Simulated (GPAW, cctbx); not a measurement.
# Spherical atoms fitted to a bonded crystal: KTaO₃

KTaO₃ in the cubic space group Pm3̄m, with a = 4.030 Å. X-ray intensities were simulated from a density by PBE in GPAW (a 550 eV cutoff and 5 × 5 × 5 k-points), with known thermal motion and noise (60,000 counts for the strongest reflection, and 1 % on top), and then refined in cctbx with spherical atoms, as is usual. The goodness of fit tells how far the misfit exceeds the noise, for three ranges of the data; d is the spacing of the reflecting planes.

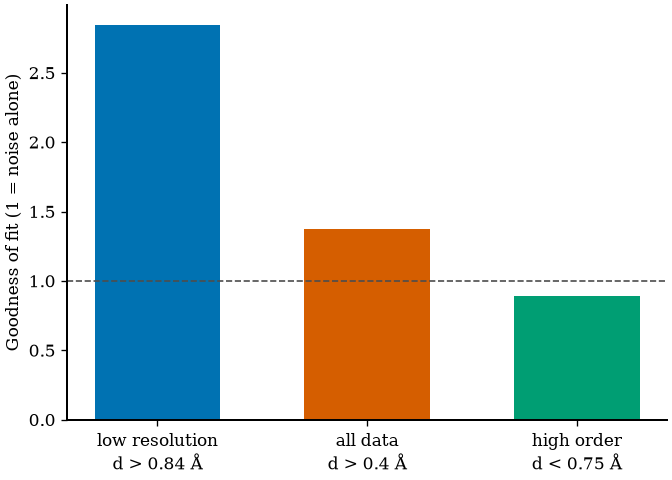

With the low-resolution data alone the goodness of fit is 2.8, with the high-order data 0.9. Electrons moved by bonding scatter mostly to low angles, and spherical atoms can't follow them there. In all three fits the displacement parameters stay within 5 % or three standard uncertainties of the true ones.

Measured cost of the runs behind these results (KTaO3), on shared hosts:

| program | run | level | atoms | k-mesh | cutoff | hardware | runs | wall time |
| --- | --- | --- | --- | --- | --- | --- | --- | --- |
| GPAW | SCF and density | PBE | 5 | 5×5×5 | 550 eV | 4 MPI ranks of Arm Neoverse V2 | 1 | 7.9 s |
| cctbx | simulated reflections | – | – | – | – | 1 thread of Arm Neoverse V2 | 1 | 0.29 s |
| cctbx | refinement | – | – | – | – | 1 thread of Arm Neoverse V2 | 3 | 0.4 to 0.42 s each |

Each time is that of one step. Some steps read the files of earlier runs, which need not all be listed here.
